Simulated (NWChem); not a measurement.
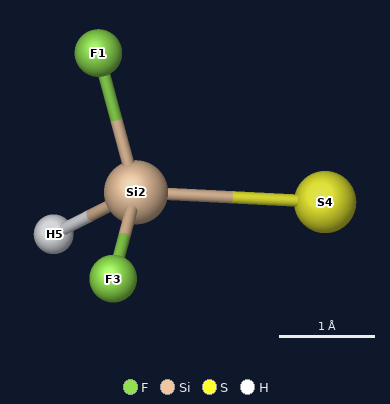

Fig. 1: The input geometry (ball-and-stick view, seen at a tilt; atoms are numbered from 1 in the order of the input). Bond lengths as drawn: F–Si 1.58 Å, H–Si 1.47 Å and S–Si 2.10 Å.

## SiHSF2 (charge +1): single-point calculation

System: SiHSF2, charge +1.
Method: SVWN5/6-31G*, RKS (NWChem 7.3.0).

The run did not end well. The geometry is that of the parent species in another charge or spin state. The geometry comes from this level: PBE0-D4/def2-TZVP.

## Input file
```
start f2hssi
memory total 2200 mb
charge 1
geometry units angstroms noautosym nocenter noautoz
  F       -0.294700      -0.440200       1.515400
  Si       0.087400       0.010000       0.046800
  F        0.080600       1.592500       0.075600
  S       -1.256200      -0.752800      -1.380300
  H        1.432800      -0.483300      -0.298900
end
basis spherical bse
  * library 6-31G*
end
dft
  xc slater vwn_5
  grid fine
  convergence energy 1e-08
  maxiter 100
  mulliken
  print low
end
task dft energy
```

Machine: 1 thread of Intel Xeon (Sapphire Rapids), 16 GiB of memory available, shared host.

Launched with:
```bash
nwchem f2hssi.nw > f2hssi.out
```

## What the program printed
```
Northwest Computational Chemistry Package (NWChem) 7.3.0
             --------------------------------------------------------

           Job information
           ---------------

    nwchem branch   = 7.3.0
    use scalapack   = T
    input           = f2hssi.nw
    prefix          = f2hssi.
    data base       = ./f2hssi.db
    status          = startup
    nproc           =        1

           Memory information
           ------------------

    heap     =     72089596 doubles =      550.0 Mbytes
    stack    =     72089601 doubles =      550.0 Mbytes
    global   =    144179200 doubles =     1100.0 Mbytes (distinct from heap & stack)
    total    =    288358397 doubles =     2200.0 Mbytes
    verify   = yes
    hardfail = no

           Directory information
           ---------------------

  0 permanent = .
  0 scratch   = .

                                NWChem Input Module
                                -------------------

 Scaling coordinates for geometry "geometry" by  1.889725989
 (inverse scale =  0.529177249)

                             Geometry "geometry" -> ""
                             -------------------------

 Output coordinates in angstroms (scale by  1.889725989 to convert to a.u.)

  No.       Tag          Charge          X              Y              Z
 ---- ---------------- ---------- -------------- -------------- --------------
    1 F                    9.0000    -0.29470000    -0.44020000     1.51540000
    2 Si                  14.0000     0.08740000     0.01000000     0.04680000
    3 F                    9.0000     0.08060000     1.59250000     0.07560000
    4 S                   16.0000    -1.25620000    -0.75280000    -1.38030000
    5 H                    1.0000     1.43280000    -0.48330000    -0.29890000

      Atomic Mass
      -----------

      F                 18.998400
      Si                27.976930
      S                 31.972070
      H                  1.007825

 Effective nuclear repulsion energy (a.u.)     219.0489082352

            Nuclear Dipole moment (a.u.)
            ----------------------------
        X                 Y               Z
 ---------------- ---------------- ----------------
   -36.6034254810    -3.8123332094   -14.0019247124

            XYZ format geometry
            -------------------
     5
 geometry
 F                    -0.29470000    -0.44020000     1.51540000
 Si                    0.08740000     0.01000000     0.04680000
 F                     0.08060000     1.59250000     0.07560000
 S                    -1.25620000    -0.75280000    -1.38030000
 H                     1.43280000    -0.48330000    -0.29890000

 ==============================================================================
                                internuclear distances
 ------------------------------------------------------------------------------
       center one      |      center two      | atomic units |  angstroms
 ------------------------------------------------------------------------------
    2 Si               |   1 F                |     2.99118  |     1.58287
    3 F                |   2 Si               |     2.99101  |     1.58278
    4 S                |   2 Si               |     3.97460  |     2.10327
    5 H                |   2 Si               |     2.78563  |     1.47409
 ------------------------------------------------------------------------------
                         number of included internuclear distances:          4
 ==============================================================================

 ==============================================================================
                                 internuclear angles
 ------------------------------------------------------------------------------
        center 1       |       center 2       |       center 3       |  degrees
 ------------------------------------------------------------------------------
    1 F                |   2 Si               |   3 F                |   105.45
    1 F                |   2 Si               |   4 S                |   111.85
    1 F                |   2 Si               |   5 H                |   110.04
    3 F                |   2 Si               |   4 S                |   111.85
    3 F                |   2 Si               |   5 H                |   110.05
    4 S                |   2 Si               |   5 H                |   107.61
 ------------------------------------------------------------------------------
                            number of included internuclear angles:          6
 ==============================================================================

 Summary of "ao basis" -> "" (spherical)
 ------------------------------------------------------------------------------
       Tag                 Description            Shells   Functions and Types
 ---------------- ------------------------------  ------  ---------------------
 *                           6-31G*                   on all atoms

                                 NWChem DFT Module
                                 -----------------

                      Basis "ao basis" -> "ao basis" (spherical)
                      -----
  [basis functions not shown]

 Summary of "ao basis" -> "ao basis" (spherical)
 ------------------------------------------------------------------------------
       Tag                 Description            Shells   Functions and Types
 ---------------- ------------------------------  ------  ---------------------
 F                           6-31G*                  6       14   3s2p1d
 Si                          6-31G*                  8       18   4s3p1d
 S                           6-31G*                  8       18   4s3p1d
 H                           6-31G*                  2        2   2s

  Caching 1-el integrals
   Time after variat. SCF:      0.2

     ---------------------------------------------
      Total Density - Mulliken Population Analysis
     ---------------------------------------------

    Atom       Charge   Shell Charges
 -----------   ------   -------------------------------------------------------
    1 F    9     9.60   2.00  0.99  3.63  0.97  2.00  0.01
    2 Si  14    12.70   2.00  2.00  5.99  0.92  1.24  0.15  0.15  0.24
    3 F    9     9.60   2.00  0.99  3.63  0.97  2.00  0.01
    4 S   16    15.35   2.00  2.00  5.99  1.51  2.54  0.42  0.87  0.02
    5 H    1     0.76   0.37  0.39
   Time prior to 1st pass:      0.2

           Memory utilization after 1st SCF pass:
           Heap Space remaining (MW):       37.01            37007860
          Stack Space remaining (MW):       72.09            72089092

   convergence    iter        energy       DeltaE   RMS-Dens  Diis-err    time
 ---------------- ----- ----------------- --------- --------- ---------  ------
 d= 0,ls=0.0,diis     1   -883.5740620652 -1.10D+03  5.52D-02  2.70D+00     0.8
 d= 0,ls=0.0,diis     2   -880.4463520277  3.13D+00  4.89D-02  2.73D+01     1.2
 d= 0,ls=0.0,diis     3   -883.6950183685 -3.25D+00  3.44D-02  3.98D-01     1.6
 d= 0,ls=0.0,diis     4   -883.1447445043  5.50D-01  2.86D-02  2.01D+00     2.1
 d= 0,ls=0.0,diis     5   -883.7755289308 -6.31D-01  3.50D-02  6.06D-02     2.6
  Resetting Diis
 d= 0,ls=0.0,diis     6   -883.7666070722  8.92D-03  3.37D-02  1.07D-01     3.0
 d= 0,ls=0.0,diis     7   -883.6395831476  1.27D-01  4.08D-02  5.73D-01     3.5
 d= 0,ls=0.5,diis     8   -883.2909565554  3.49D-01  1.01D-02  2.32D+00     3.9
 d= 0,ls=0.5,diis     9   -883.5486073244 -2.58D-01  8.61D-03  9.63D-01     4.4
 d= 0,ls=0.5,diis    10   -883.6908846756 -1.42D-01  5.64D-03  3.34D-01     4.8
 d= 0,ls=0.5,diis    11   -883.7462189999 -5.53D-02  3.75D-03  9.26D-02     5.3
 d= 0,ls=0.5,diis    12   -883.7665092456 -2.03D-02  2.19D-03  2.40D-02     5.7
 d= 0,ls=0.5,diis    13   -883.7734889601 -6.98D-03  1.29D-03  7.53D-03     6.2
 d= 0,ls=0.5,diis    14   -883.7761001019 -2.61D-03  7.97D-04  4.20D-03     6.6
 d= 0,ls=0.5,diis    15   -883.7774654320 -1.37D-03  5.76D-04  3.07D-03     7.1
 d= 0,ls=0.5,diis    16   -883.7782041616 -7.39D-04  4.57D-04  3.07D-03     7.5
 d= 0,ls=0.5,diis    17   -883.7788315198 -6.27D-04  4.02D-04  2.35D-03     8.0
 d= 0,ls=0.5,diis    18   -883.7788358986 -4.38D-06  2.53D-04  4.64D-03     8.4
 d= 0,ls=0.5,diis    19   -883.7789560056 -1.20D-04  2.02D-04  5.18D-03     8.9
 d= 0,ls=0.5,diis    20   -883.7791503128 -1.94D-04  1.71D-04  4.85D-03     9.3
 d= 0,ls=0.5,diis    21   -883.7793288700 -1.79D-04  1.49D-04  4.46D-03     9.8
 d= 0,ls=0.5,diis    22   -883.7794934329 -1.65D-04  1.24D-04  3.95D-03    10.2
 d= 0,ls=0.5,diis    23   -883.7795872772 -9.38D-05  1.06D-04  3.81D-03    10.7
 d= 0,ls=0.5,diis    24   -883.7796873486 -1.00D-04  8.89D-05  3.45D-03    11.1
 d= 0,ls=0.5,diis    25   -883.7797563288 -6.90D-05  7.57D-05  3.33D-03    11.6
 d= 0,ls=0.5,diis    26   -883.7798058344 -4.95D-05  6.67D-05  3.22D-03    12.0
 d= 0,ls=0.5,diis    27   -883.7798261116 -2.03D-05  5.30D-05  3.31D-03    12.5
 d= 0,ls=0.5,diis    28   -883.7798583678 -3.23D-05  6.86D-05  3.24D-03    13.0
 d= 0,ls=0.5,diis    29   -883.7797806791  7.77D-05  3.52D-05  3.90D-03    13.4
 d= 0,ls=0.5,diis    30   -883.7797993095 -1.86D-05  4.65D-05  3.76D-03    13.9
 d= 0,ls=0.5,diis    31   -883.7798593665 -6.01D-05  3.63D-05  3.39D-03    14.3
 d= 0,ls=0.5,diis    32   -883.7799004368 -4.11D-05  4.33D-05  3.18D-03    14.8
 d= 0,ls=0.5,diis    33   -883.7799481453 -4.77D-05  1.25D-04  2.92D-03    15.2
 d= 0,ls=0.5,diis    34   -883.7801168767 -1.69D-04  1.07D-04  1.76D-03    15.7
 d= 0,ls=0.5,diis    35   -883.7802211208 -1.04D-04  7.70D-05  1.24D-03    16.1
 d= 0,ls=0.5,diis    36   -883.7802824470 -6.13D-05  5.86D-05  9.52D-04    16.6
 d= 0,ls=0.5,diis    37   -883.7803156866 -3.32D-05  4.81D-05  8.48D-04    17.0
 d= 0,ls=0.5,diis    38   -883.7803358049 -2.01D-05  5.64D-05  8.18D-04    17.5
 d= 0,ls=0.5,diis    39   -883.7803714024 -3.56D-05  5.09D-05  6.48D-04    17.9
 d= 0,ls=0.5,diis    40   -883.7804010415 -2.96D-05  4.43D-05  5.06D-04    18.4
 d= 0,ls=0.5,diis    41   -883.7804220974 -2.11D-05  3.88D-05  4.16D-04    18.8
 d= 0,ls=0.5,diis    42   -883.7804375955 -1.55D-05  3.16D-05  3.57D-04    19.3
 d= 0,ls=0.5,diis    43   -883.7804478012 -1.02D-05  2.79D-05  3.24D-04    19.7
 d= 0,ls=0.5,diis    44   -883.7804567573 -8.96D-06  2.42D-05  2.91D-04    20.2
 d= 0,ls=0.5,diis    45   -883.7804637353 -6.98D-06  2.18D-05  2.66D-04    20.6
 d= 0,ls=0.5,diis    46   -883.7804700552 -6.32D-06  2.00D-05  2.42D-04    21.1
 d= 0,ls=0.5,diis    47   -883.7804758331 -5.78D-06  1.79D-05  2.18D-04    21.5
 d= 0,ls=0.5,diis    48   -883.7804806071 -4.77D-06  1.79D-05  1.98D-04    22.0
 d= 0,ls=0.5,diis    49   -883.7804858596 -5.25D-06  1.35D-05  1.73D-04    22.4
 d= 0,ls=0.5,diis    50   -883.7804881254 -2.27D-06  1.16D-05  1.65D-04    22.9
 d= 0,ls=0.5,diis    51   -883.7804899594 -1.83D-06  1.12D-05  1.61D-04    23.4
 d= 0,ls=0.5,diis    52   -883.7804921511 -2.19D-06  1.28D-05  1.53D-04    23.8
 d= 0,ls=0.5,diis    53   -883.7804956260 -3.47D-06  1.51D-05  1.33D-04    24.3
 d= 0,ls=0.5,diis    54   -883.7804997742 -4.15D-06  1.55D-05  1.10D-04    24.7
 d= 0,ls=0.5,diis    55   -883.7805036227 -3.85D-06  1.41D-05  9.03D-05    25.2
 d= 0,ls=0.5,diis    56   -883.7805066199 -3.00D-06  1.36D-05  7.62D-05    25.6
 d= 0,ls=0.5,diis    57   -883.7805092845 -2.66D-06  1.35D-05  6.33D-05    26.1
 d= 0,ls=0.5,diis    58   -883.7805116397 -2.36D-06  1.25D-05  5.26D-05    26.5
 d= 0,ls=0.5,diis    59   -883.7805135691 -1.93D-06  1.29D-05  4.41D-05    27.0
 d= 0,ls=0.5,diis    60   -883.7805154851 -1.92D-06  1.24D-05  3.49D-05    27.4
 d= 0,ls=0.5,diis    61   -883.7805171056 -1.62D-06  1.17D-05  2.76D-05    27.9
 d= 0,ls=0.5,diis    62   -883.7805184163 -1.31D-06  1.05D-05  2.20D-05    28.3
 d= 0,ls=0.5,diis    63   -883.7805194081 -9.92D-07  9.98D-06  1.82D-05    28.7
 d= 0,ls=0.5,diis    64   -883.7805202389 -8.31D-07  9.53D-06  1.50D-05    29.2
 d= 0,ls=0.5,diis    65   -883.7805209372 -6.98D-07  9.33D-06  1.24D-05    29.6
 d= 0,ls=0.5,diis    66   -883.7805215398 -6.03D-07  9.44D-06  1.01D-05    30.1
 d= 0,ls=0.5,diis    67   -883.7805220566 -5.17D-07  9.71D-06  8.34D-06    30.5
 d= 0,ls=0.5,diis    68   -883.7805224895 -4.33D-07  9.75D-06  7.10D-06    31.0
 d= 0,ls=0.5,diis    69   -883.7805228773 -3.88D-07  1.03D-05  6.09D-06    31.5
 d= 0,ls=0.5,diis    70   -883.7805232531 -3.76D-07  1.25D-05  5.11D-06    31.9
 d= 0,ls=0.5,diis    71   -883.7805236350 -3.82D-07  1.58D-05  4.27D-06    32.4
 d= 0,ls=0.5,diis    72   -883.7805239458 -3.11D-07  1.66D-05  4.20D-06    32.8
 d= 0,ls=0.5,diis    73   -883.7805243551 -4.09D-07  1.79D-05  3.61D-06    33.3
 d= 0,ls=0.5,diis    74   -883.7805247991 -4.44D-07  1.88D-05  3.17D-06    33.7
 d= 0,ls=0.5,diis    75   -883.7805252573 -4.58D-07  2.57D-05  2.92D-06    34.2
 d= 0,ls=0.5,diis    76   -883.7805257387 -4.81D-07  2.81D-05  3.19D-06    34.6
 d= 0,ls=0.5,diis    77   -883.7805263376 -5.99D-07  3.08D-05  3.44D-06    35.1
 d= 0,ls=0.5,diis    78   -883.7805270860 -7.48D-07  3.37D-05  3.60D-06    35.5
 d= 0,ls=0.5,diis    79   -883.7805279650 -8.79D-07  2.86D-05  3.97D-06    36.0
 d= 0,ls=0.5,diis    80   -883.7805292312 -1.27D-06  3.77D-05  2.27D-06    36.5
 d= 0,ls=0.5,diis    81   -883.7805303099 -1.08D-06  4.30D-05  3.52D-06    36.9
 d= 0,ls=0.5,diis    82   -883.7805316181 -1.31D-06  4.55D-05  5.11D-06    37.4
 d= 0,ls=0.5,diis    83   -883.7805332965 -1.68D-06  4.82D-05  6.29D-06    37.8
 d= 0,ls=0.5,diis    84   -883.7805352869 -1.99D-06  5.37D-05  7.67D-06    38.3
 d= 0,ls=0.5,diis    85   -883.7805376523 -2.37D-06  6.38D-05  9.58D-06    38.7
 d= 0,ls=0.5,diis    86   -883.7805403793 -2.73D-06  7.16D-05  1.33D-05    39.2
 d= 0,ls=0.5,diis    87   -883.7805438286 -3.45D-06  8.13D-05  1.74D-05    39.6
 d= 0,ls=0.5,diis    88   -883.7805480907 -4.26D-06  9.21D-05  2.25D-05    40.1
 d= 0,ls=0.5,diis    89   -883.7805533326 -5.24D-06  1.02D-04  2.90D-05    40.5
 d= 0,ls=0.5,diis    90   -883.7805599730 -6.64D-06  1.15D-04  3.64D-05    41.0
 d= 0,ls=0.5,diis    91   -883.7805682446 -8.27D-06  1.28D-04  4.52D-05    41.4
 d= 0,ls=0.5,diis    92   -883.7805784236 -1.02D-05  1.48D-04  5.64D-05    41.9
 d= 0,ls=0.5,diis    93   -883.7805907401 -1.23D-05  1.64D-04  7.29D-05    42.3
 d= 0,ls=0.5,diis    94   -883.7806065209 -1.58D-05  1.82D-04  9.06D-05    42.8
 d= 0,ls=0.5,diis    95   -883.7806261424 -1.96D-05  2.03D-04  1.12D-04    43.2
 d= 0,ls=0.5,diis    96   -883.7806503191 -2.42D-05  2.25D-04  1.39D-04    43.7
 d= 0,ls=0.5,diis    97   -883.7806804117 -3.01D-05  2.51D-04  1.71D-04    44.2
 d= 0,ls=0.5,diis    98   -883.7807169882 -3.66D-05  2.81D-04  2.14D-04    44.6
 d= 0,ls=0.5,diis    99   -883.7807618636 -4.49D-05  3.14D-04  2.69D-04    45.1
 d= 0,ls=0.5,diis   100   -883.7808169703 -5.51D-05  3.48D-04  3.39D-04    45.5

      Calculation failed to converge
      ------------------------------

         Total DFT energy =     -883.780885537856
      One electron energy =    -1653.342021311427
           Coulomb energy =      614.297119249351
    Exchange-Corr. energy =      -63.784891711007
 Nuclear repulsion energy =      219.048908235227

 Numeric. integr. density =       47.999999729916

     Total iterative time =     45.7s

     ---------------------------------------------
      Total Density - Mulliken Population Analysis
     ---------------------------------------------

    Atom       Charge   Shell Charges
 -----------   ------   -------------------------------------------------------
    1 F    9     9.17   2.00  0.93  3.28  1.02  1.93  0.01
    2 Si  14    13.20   2.00  1.99  5.95  0.97  1.62  0.10  0.18  0.39
    3 F    9     9.17   2.00  0.93  3.28  1.02  1.93  0.01
    4 S   16    15.51   2.00  2.00  5.96  1.52  2.73  0.44  0.84  0.02
    5 H    1     0.94   0.47  0.47

     -------------------------------------------
      Total Density - Lowdin Population Analysis
     -------------------------------------------

    Atom       Charge   Shell Charges
 -----------   ------   -------------------------------------------------------
    1 F    9     9.07   1.99  0.93  3.14  0.84  2.14  0.02
    2 Si  14    13.46   2.00  1.97  5.87  0.65  1.47  0.33  0.59  0.58
    3 F    9     9.07   1.99  0.93  3.13  0.84  2.14  0.02
    4 S   16    15.45   2.00  2.00  5.88  1.23  2.51  0.59  1.21  0.03
    5 H    1     0.96   0.46  0.50
 ------------------------------------------------------------------------
 dft energy failed                                                                                  0
 ------------------------------------------------------------------------
 ------------------------------------------------------------------------
  current input line :
    22: task dft energy
 ------------------------------------------------------------------------
 ------------------------------------------------------------------------
 This type of error is most commonly associated with calculations not reaching convergence criteria
 ------------------------------------------------------------------------

0:dft energy failed:Received an Error in Communication
  Errorcode: -1
```

## What the run reported

```json
{"quantity": "outcome", "value": "not converged"}
{"quantity": "wall time", "value": "47 s"}
{"quantity": "peak memory", "value": "0.11 GiB"}
```

The run did not converge. Its last values are not results. Notes on the run: dft energy failed.
